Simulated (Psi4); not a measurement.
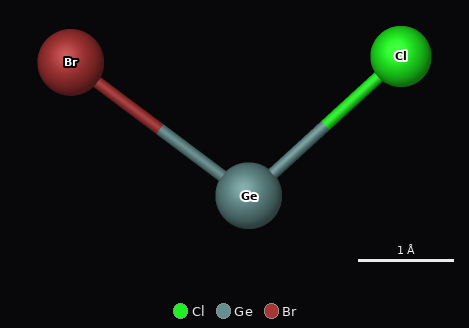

Figure 1. The input geometry (ball-and-stick view, seen on its broad side). Sticks mark near contacts. Bond lengths as drawn: Br–Ge 2.34 Å and Cl–Ge 2.18 Å.

**Energy and gradient calculation, with input and output: GeBrCl**

The run: energy and gradient calculation of GeBrCl, SMILES [Cl][Ge][Br]. Method and program: PBE/def2-TZVPP, RKS (Psi4 1.11).

The geometry comes from this level: PBE0-D4/def2-TZVP.

The input (brclge.inp)
```
memory 1600 MB

molecule system {
  0 1
  Cl     0.416900     1.650900     0.399000
  Ge    -0.850800     0.093400    -0.452200
  Br     0.423000    -1.809000     0.040000
  symmetry c1
}

set {
  basis def2-TZVPP
  scf_type df
  guess gwh
}

energy_value = gradient("pbe")
```

Run on 1 thread of Intel Xeon @ 2.50GHz (Skylake/Cascade Lake), 12 GiB of memory available, shared host.

Command:
```bash
psi4 -n 1 brclge.inp brclge.out
```

The program's output
```
Psi4 1.11 release

gradient() will perform analytic gradient computation.

   => Loading Basis Set <=

    Name: DEF2-TZVPP
    Role: ORBITAL
    Keyword: BASIS

         ---------------------------------------------------------
                                   SCF
                              RKS Reference
                        1 Threads,   1525 MiB Core
         ---------------------------------------------------------

  ==> Geometry <==

    Molecular point group: c1
    Full point group: Cs

    Geometry (in Angstrom), charge = 0, multiplicity = 1:

       Center              X                  Y                   Z               Mass
    ------------   -----------------  -----------------  -----------------  -----------------
         CL           0.668067878813     2.075638627011     0.000000000000    34.968852682000
         GE          -0.852148482800     0.511556406064    -0.000000000000    73.921177761000
         BR           0.502167854079    -1.398883412319     0.000000000000    78.918337600000

  Running in c1 symmetry.

  Rotational constants: A =      0.20351  B =      0.05096  C =      0.04076 [cm^-1]
  Rotational constants: A =   6101.00571  B =   1527.82010  C =   1221.84454 [MHz]
  Nuclear repulsion =  475.587090045711079

  Charge       = 0
  Multiplicity = 1
  Electrons    = 84
  Nalpha       = 42
  Nbeta        = 42

  ==> Algorithm <==

  SCF Algorithm Type is DF.
  DIIS enabled.
  MOM disabled.
  Fractional occupation disabled.
  Guess Type is GWH.
  Energy threshold   = 1.00e-08
  Density threshold  = 1.00e-08
  Integral threshold = 1.00e-12

  ==> Primary Basis <==

  Basis Set: DEF2-TZVPP
    Blend: DEF2-TZVPP
    Number of shells: 46
    Number of basis functions: 138
    Number of Cartesian functions: 158
    Spherical Harmonics?: true
    Max angular momentum: 3

  ==> DFT Potential <==

   => LibXC <=

    Version 7.1.2

   => Composite Functional: PBE <=

    PBE GGA Exchange-Correlation Functional

    Deriv               =              1
    GGA                 =           TRUE
    Meta                =          FALSE

    Exchange Hybrid     =          FALSE
    MP2 Hybrid          =          FALSE

   => Exchange Functionals <=

    1.0000     XC_GGA_X_PBE

   => Correlation Functionals <=

    1.0000     XC_GGA_C_PBE

   => LibXC Density Thresholds  <==

    XC_GGA_C_PBE:  1.00E-12
    XC_GGA_X_PBE:  1.00E-15

   => Molecular Quadrature <=

    Radial Scheme          =       TREUTLER
    Pruning Scheme         =           NONE
    Nuclear Scheme         =       TREUTLER

    Blocking Scheme        =         OCTREE
    BS radius alpha        =              1
    Pruning alpha          =              1
    Radial Points          =             75
    Spherical Points       =            302
    Total Points           =          62229
    Total Blocks           =            547
    Max Points             =            256
    Max Functions          =            122
    Weights Tolerance      =       1.00E-15

   => Loading Basis Set <=

    Name: (DEF2-TZVPP AUX)
    Role: JKFIT
    Keyword: DF_BASIS_SCF

  ==> Integral Setup <==

  DFHelper Memory: AOs need 0.096 GiB; user supplied 0.944 GiB.
  SCF_SUBTYPE=INCORE selected. In-core MEM_DF algorithm will be used.
  Using in-core AOs.

  ==> MemDFJK: Density-Fitted J/K Matrices <==

    J tasked:                   Yes
    K tasked:                    No
    wK tasked:                   No
    Memory [MiB]:               966
    Algorithm:                 Core
    Schwarz Cutoff:           1E-12
    Mask sparsity (%):       6.1857
    Fitting Condition:        1E-10

   => Auxiliary Basis Set <=

  Basis Set: (DEF2-TZVPP AUX)
    Blend: DEF2-UNIVERSAL-JKFIT
    Number of shells: 158
    Number of basis functions: 660
    Number of Cartesian functions: 897
    Spherical Harmonics?: true
    Max angular momentum: 5

  Cached 100.0% of DFT collocation blocks in 0.174 [GiB].

  Minimum eigenvalue in the overlap matrix is 7.1262312133E-03.
  Reciprocal condition number of the overlap matrix is 1.7925393415E-03.
    Using symmetric orthogonalization.

  ==> Pre-Iterations <==

  SCF Guess: Generalized Wolfsberg-Helmholtz applied to core Hamiltonian.

   -------------------------------------------------------
    Irrep   Nso     Nmo     Nalpha   Nbeta   Ndocc  Nsocc
   -------------------------------------------------------
     A        138     138      42      42      42       0
   -------------------------------------------------------
    Total     138     138      42      42      42       0
   -------------------------------------------------------

  ==> Iterations <==

                           Total Energy        Delta E     RMS |[F,P]|

   @DF-RKS iter   1: -5041.38931473795492   -5.04139e+03   3.52644e-01 ADIIS
   @DF-RKS iter   2: -5059.77407719756593   -1.83848e+01   7.25778e-02 DIIS/ADIIS
   @DF-RKS iter   3: -5077.18331045010473   -1.74092e+01   4.50684e-02 DIIS/ADIIS
   @DF-RKS iter   4: -5092.43898135482323   -1.52557e+01   3.80665e-02 DIIS/ADIIS
   @DF-RKS iter   5: -5108.40785247680196   -1.59689e+01   1.51409e-02 DIIS/ADIIS
   @DF-RKS iter   6: -5103.23422818967992    5.17362e+00   1.86048e-02 DIIS/ADIIS
   @DF-RKS iter   7: -5110.43936324877177   -7.20514e+00   3.30042e-03 DIIS/ADIIS
   @DF-RKS iter   8: -5110.17794639977274    2.61417e-01   5.43338e-03 DIIS/ADIIS
   @DF-RKS iter   9: -5110.57474390272182   -3.96798e-01   7.98361e-04 DIIS/ADIIS
   @DF-RKS iter  10: -5110.57819356624623   -3.44966e-03   4.35632e-04 DIIS/ADIIS
   @DF-RKS iter  11: -5110.58062454855735   -2.43098e-03   9.60111e-05 DIIS
   @DF-RKS iter  12: -5110.58073289364802   -1.08345e-04   2.54093e-05 DIIS
   @DF-RKS iter  13: -5110.58074024749476   -7.35385e-06   5.88897e-06 DIIS
   @DF-RKS iter  14: -5110.58074066660902   -4.19114e-07   1.96743e-06 DIIS
   @DF-RKS iter  15: -5110.58074068932183   -2.27128e-08   5.72791e-07 DIIS
   @DF-RKS iter  16: -5110.58074069337727   -4.05544e-09   6.09613e-08 DIIS
   @DF-RKS iter  17: -5110.58074069343365   -5.63887e-11   1.49816e-08 DIIS
   @DF-RKS iter  18: -5110.58074069343365    0.00000e+00   3.95573e-09 DIIS
  Energy and wave function converged.

  ==> Post-Iterations <==

   Electrons on quadrature grid:
      Ntotal   =   84.0000064196 ; deviation = 6.420e-06

    Orbital Energies [Eh]
    ---------------------

    Doubly Occupied:

       1A   -481.012883     2A   -397.119972     3A   -100.659654
       4A    -61.818192     5A    -55.730928     6A    -55.729699
       7A    -55.728785     8A    -49.223547     9A    -43.838582
      10A    -43.836795    11A    -43.836122    12A     -9.174356
      13A     -8.413436    14A     -6.993782    15A     -6.990449
      16A     -6.988322    17A     -6.286511    18A     -6.282707
      19A     -6.280015    20A     -6.025293    21A     -4.244416
      22A     -4.239570    23A     -4.237032    24A     -2.489580
      25A     -2.488919    26A     -2.486975    27A     -2.484032
      28A     -2.483819    29A     -1.148498    30A     -1.146983
      31A     -1.145051    32A     -1.143495    33A     -1.141340
      34A     -0.752885    35A     -0.707868    36A     -0.473456
      37A     -0.345834    38A     -0.313386    39A     -0.312222
      40A     -0.279679    41A     -0.266409    42A     -0.251545

    Virtual:

      43A     -0.141307    44A     -0.049641    45A     -0.039521
      46A      0.125032    47A      0.140595    48A      0.145483
      49A      0.149492    50A      0.154734    51A      0.175835
      52A      0.188551    53A      0.219910    54A      0.235387
      55A      0.250791    56A      0.262439    57A      0.266512
      58A      0.290837    59A      0.294454    60A      0.312822
      61A      0.334768    62A      0.362431    63A      0.380775
      64A      0.394957    65A      0.438904    66A      0.457489
      67A      0.492408    68A      0.496433    69A      0.530324
      70A      0.571038    71A      0.796107    72A      0.808148
      73A      0.814650    74A      0.825133    75A      0.883320
      76A      0.927913    77A      0.950989    78A      0.980196
      79A      1.043541    80A      1.051238    81A      1.058408
      82A      1.105655    83A      1.107286    84A      1.182447
      85A      1.281698    86A      1.285915    87A      1.330101
      88A      1.354037    89A      1.448166    90A      1.448485
      91A      1.467911    92A      1.483163    93A      1.495006
      94A      1.525062    95A      1.531856    96A      1.576825
      97A      1.655810    98A      1.681462    99A      1.711534
     100A      1.723674   101A      1.752142   102A      1.775170
     103A      1.812959   104A      1.875567   105A      1.996456
     106A      1.997779   107A      2.025637   108A      2.045792
     109A      2.132643   110A      2.138558   111A      2.170642
     112A      2.198603   113A      2.237333   114A      2.447674
     115A      2.543342   116A      2.559973   117A      2.613017
     118A      2.659967   119A      2.714068   120A      3.562509
     121A      3.749992   122A      3.879901   123A      3.888315
     124A      3.955475   125A      3.978674   126A      3.985327
     127A      4.476927   128A      5.084278   129A      7.290887
     130A      7.882364   131A      7.889244   132A      7.960649
     133A      7.980603   134A      8.003824   135A     10.509542
     136A     10.526111   137A     10.772877   138A     24.717069

    Final Occupation by Irrep:
              A
    DOCC [    42 ]
    NA   [    42 ]
    NB   [    42 ]

  @DF-RKS Final Energy: -5110.58074069343365

   => Energetics <=

    Nuclear Repulsion Energy =            475.5870900457110793
    One-Electron Energy =               -8060.8992514445180859
    Two-Electron Energy =                2672.4316546228897096
    DFT Exchange-Correlation Energy =    -197.7002339175167833
    Empirical Dispersion Energy =           0.0000000000000000
    VV10 Nonlocal Energy =                  0.0000000000000000
    Total Energy =                      -5110.5807406934336541

Computation Completed

Properties will be evaluated at   0.000000,   0.000000,   0.000000 [a0]

Properties computed using the SCF density matrix

 Multipole Moments:

 ------------------------------------------------------------------------------------
     Multipole            Electronic (a.u.)      Nuclear  (a.u.)        Total (a.u.)
 ------------------------------------------------------------------------------------

 L = 1.  Multiply by 2.5417464519 to convert [e a0] to [Debye]
 Dipole X            :         -3.8326038            3.1450285           -0.6875753
 Dipole Y            :         -5.0377076            5.0923248            0.0546172
 Dipole Z            :          0.0000000            0.0000000            0.0000000
 Magnitude           :                                                    0.6897411

 ------------------------------------------------------------------------------------

	total time  =          7 seconds =       0.12 minutes

         ------------------------------------------------------------
                                   SCF GRAD
         ------------------------------------------------------------

  ==> Geometry <==

    Molecular point group: c1
    Full point group: Cs

    Geometry (in Angstrom), charge = 0, multiplicity = 1:

       Center              X                  Y                   Z               Mass
    ------------   -----------------  -----------------  -----------------  -----------------
         CL           0.668067878813     2.075638627011     0.000000000000    34.968852682000
         GE          -0.852148482800     0.511556406064    -0.000000000000    73.921177761000
         BR           0.502167854079    -1.398883412319     0.000000000000    78.918337600000

  Nuclear repulsion =  475.587090045711079

  ==> Basis Set <==

  Basis Set: DEF2-TZVPP
    Blend: DEF2-TZVPP
    Number of shells: 46
    Number of basis functions: 138
    Number of Cartesian functions: 158
    Spherical Harmonics?: true
    Max angular momentum: 3

  ==> DFJKGrad: Density-Fitted SCF Gradients <==

    Gradient:                    1
    J tasked:                  Yes
    K tasked:                   No
    wK tasked:                  No
    Integrals threads:           1
    Memory [MiB]:             1144
    Schwarz Cutoff:          1E-12
    Fitting Condition:       1E-10

   => Auxiliary Basis Set <=

  Basis Set: (DEF2-TZVPP AUX)
    Blend: DEF2-UNIVERSAL-JKFIT
    Number of shells: 158
    Number of basis functions: 660
    Number of Cartesian functions: 897
    Spherical Harmonics?: true
    Max angular momentum: 5

  ==> DFT Potential <==

   => LibXC <=

    Version 7.1.2

   => Composite Functional: PBE <=

    PBE GGA Exchange-Correlation Functional

    Deriv               =              1
    GGA                 =           TRUE
    Meta                =          FALSE

    Exchange Hybrid     =          FALSE
    MP2 Hybrid          =          FALSE

   => Exchange Functionals <=

    1.0000     XC_GGA_X_PBE

   => Correlation Functionals <=

    1.0000     XC_GGA_C_PBE

   => LibXC Density Thresholds  <==

    XC_GGA_C_PBE:  1.00E-12
    XC_GGA_X_PBE:  1.00E-15

   => Molecular Quadrature <=

    Radial Scheme          =       TREUTLER
    Pruning Scheme         =           NONE
    Nuclear Scheme         =       TREUTLER

    Blocking Scheme        =         OCTREE
    BS radius alpha        =              1
    Pruning alpha          =              1
    Radial Points          =             75
    Spherical Points       =            302
    Total Points           =          62229
    Total Blocks           =            547
    Max Points             =            256
    Max Functions          =            122
    Weights Tolerance      =       1.00E-15

  -Total Gradient:
     Atom            X                  Y                   Z
    ------   -----------------  -----------------  -----------------
       1       -0.004575711311    -0.005379068920    -0.000000000000
       2        0.007628671554     0.000167065858    -0.000000000001
       3       -0.003317622041     0.005615597849     0.000000000001

	total time  =          4 seconds =       0.07 minutes

    Psi4 run time: 0:00:10.67
```

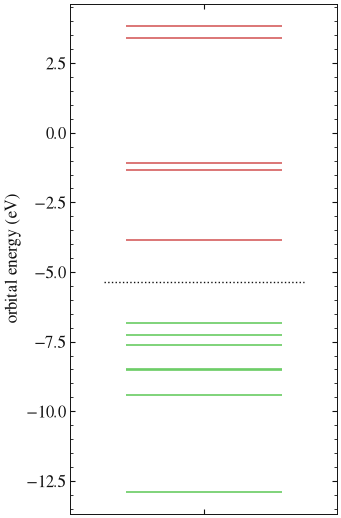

Figure 2. Orbital energies near the frontier; the dotted line parts filled from empty levels, and levels within 0.02 eV of each other stand side by side. Highest filled −6.84 eV, lowest empty −3.85 eV, 2.99 eV apart.

Key numbers

| quantity | value |
| --- | --- |
| outcome | converged |
| total energy | −5110.580741 hartree |
| basis functions | 138 |
| largest force | 0.392 eV/Å |
| HOMO | −6.84 eV |
| LUMO | −3.85 eV |
| dipole moment | 1.75 D |
| wall time | 12 s |
| peak memory | 0.5 GiB |
